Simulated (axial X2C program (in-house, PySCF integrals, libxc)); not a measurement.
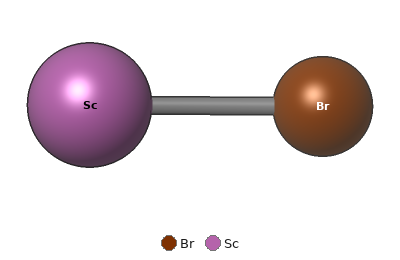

Figure 1. The molecule at the reference distance of 2.471 Å.

## Relativistic diatomic calculation for BrSc

BrSc, single determinant with Ω = 3 (not the lowest found). Computed at this level: PBE0, two-component X2C with atomic mean-field Coulomb and Gaunt terms, Br dyall-cv3z, Sc dyall-cv3z (cores contracted) (axial X2C program (in-house, PySCF integrals, libxc)).

Summary:

| quantity | value |
| --- | --- |
| outcome | converged |
| bond length rₑ | 2.464 Å |
| ωₑ | 304.8 cm⁻¹ |
| energy at the minimum | −3369.10690 hartree |
| depth below the fragments | 3.96 eV |
| hardware | 1 thread of Arm Neoverse V2, 24 GiB of memory available, shared host |
| wall time | 17 s |
| peak memory | 0.73 GiB |

Remarks:

Limits: 9 of the 10 points asked for were kept.

Input:
```
{"zs": [35, 21], "q": 0, "bas": ["dyall-cv3z", "dyall-cv3z"], "levels": ["PBE0", "HF", "BP86"], "cc": true, "r0": 2.62, "thr": -1.0, "nmax": 90, "npts": 10, "nst": 2, "ntry": 6}
```

The line is the task of a batch: nuclear charges, charge, bases, the levels to run, a first guess of the distance and further settings. This report covers PBE0 with spin-orbit coupling. The log is that of the reference distance 2.471 Å, started from orbitals converged before.

Launched within a batch (the task file carries these settings):
```bash
python <driver script> task.json out
```

Log:
```
two-component X2C + atomic mean field  PBE0
basis functions 233  fitting functions 1262  grid points 5804
iter        total energy     max residual
   1      -3369.106894801     7.49e-05
   2      -3369.106894808     4.94e-05
   3      -3369.106894810     8.02e-06
converged
one-electron -4983.21512754  Coulomb 1589.67067257  exact exchange -32.38236474  xc functional -99.42812397  nuclear repulsion 157.40398625  atomic mean-field constant -1.15593738
```

The points of the curve:

```tsv
R (Å)	E (hartree)	dipole (D; origin at the first atom, positive when the second is positive)	highest filled (eV)	lowest empty (eV)
2.150	−3369.079807	2.83	−3.97	−1.79
2.249	−3369.095819	3.13	−4.21	−1.88
2.323	−3369.102593	3.40	−4.39	−1.96
2.397	−3369.106025	3.70	−4.56	−2.03
2.471	−3369.106895	4.02	−4.73	−2.11
2.558	−3369.105503	4.43	−4.91	−2.21
2.644	−3369.102230	4.86	−5.09	−2.30
2.755	−3369.096163	5.43	−5.23	−2.43
2.891	−3369.087046	6.17	−5.37	−2.59
```

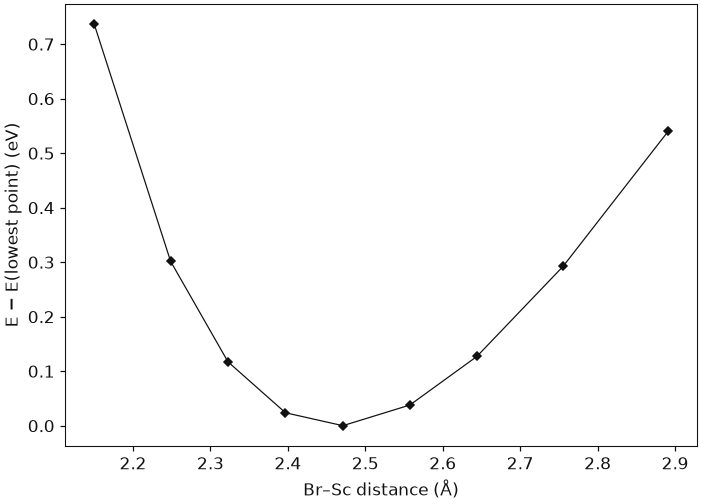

Figure 2. Energy at 9 bond lengths, for one set of occupations held fixed; the line joins the points. A polynomial of degree 6 through 9 points gives rₑ = 2.464 Å, ωₑ = 304.8 cm⁻¹, ωₑxₑ = 0.86 cm⁻¹ and Bₑ = 0.09695 cm⁻¹. The minimum lies 3.96 eV below Br + Sc, each computed as one determinant at the same level.

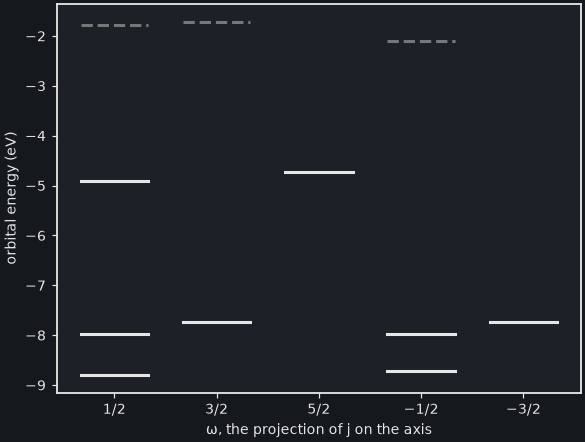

Figure 3. Orbital energies near the frontier at 2.47 Å, filled (solid) and empty (dashed). The highest filled spinor (5/2; 100 % Sc d) lies at −4.73 eV, the lowest empty one (−1/2; 80 % Sc s, 13 % Sc p) at −2.11 eV.
